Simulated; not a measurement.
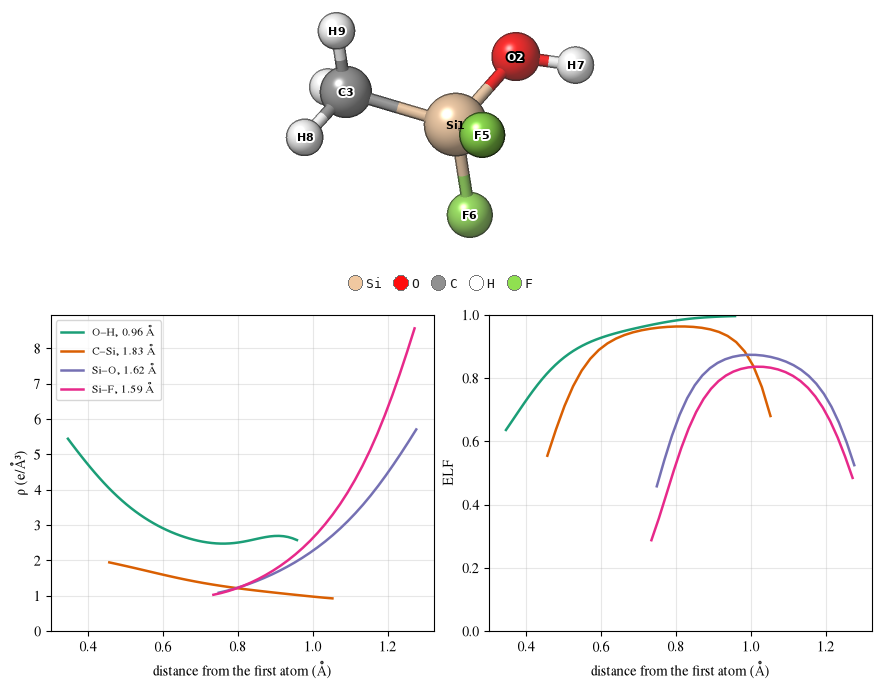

Figure. CH4F2OSi. Total electron density and electron localisation function along straight lines between neighbouring atoms. The curves leave out the atomic cores. The structure is drawn too.

The reactant side of a reaction path; geometry: PBE0-D4/def2-TZVP.

Level of theory: RKS PBE0-D4/def2-TZVPP.

Input file:

```
crystal:
  periodic: [false, false, false]
  atoms:
    - {symbol: Si, position_ang: [-0.244543, 0.201031, 0.526399]}
    - {symbol: O, position_ang: [1.092132, 1.030829, 0.915607]}
    - {symbol: C, position_ang: [-0.008060, -0.641707, -1.081754]}
    - {symbol: H, position_ang: [0.835165, -1.333103, -1.030544]}
    - {symbol: F, position_ang: [-1.497677, 1.178391, 0.483200]}
    - {symbol: F, position_ang: [-0.590830, -0.842123, 1.675014]}
    - {symbol: H, position_ang: [1.122502, 1.526164, 1.735279]}
    - {symbol: H, position_ang: [-0.901706, -1.206601, -1.353926]}
    - {symbol: H, position_ang: [0.193018, 0.087018, -1.869274]}
basis:
  gaussian: {orbitals: def2-TZVPP}
hamiltonian: {xc: pbe0, dispersion: d4}
output: {orbitals: {seedname: orbitals}}
```

Command:

```sh
dft run in.yaml --threads 4 --pin off --events-out ev --progress --plain --max-ram 9574MiB
```

Compare the contacts.

Answer. O–H (0.96 Å): ρ at the midpoint is about 3.8 e/Å³; the ELF climbs to about 1 towards the hydrogen, as it does in any bond to H: an ordinary covalent bond to hydrogen.
C–Si (1.83 Å): ρ at the midpoint is about 1.1 e/Å³; the ELF peaks at about 0.95 between the atoms: a covalent bond.
Si–O (1.62 Å): the density is about 1.3 e/Å³ at the midpoint; the ELF peaks at about 0.85 between the atoms (a polar covalent bond).
Si–F (1.59 Å): the density is about 1.2 e/Å³ at the midpoint; the ELF peaks at about 0.85 in the valence shell of F, 0.6 Å from its nucleus, and is about 0.50 at the midpoint.

Run time: the PBE0-D4/def2-TZVPP run behind this (9 atoms in its input) took 1.7 s of wall time on 4 threads of Arm Neoverse V2. The host was shared with other jobs. The program was a development build.
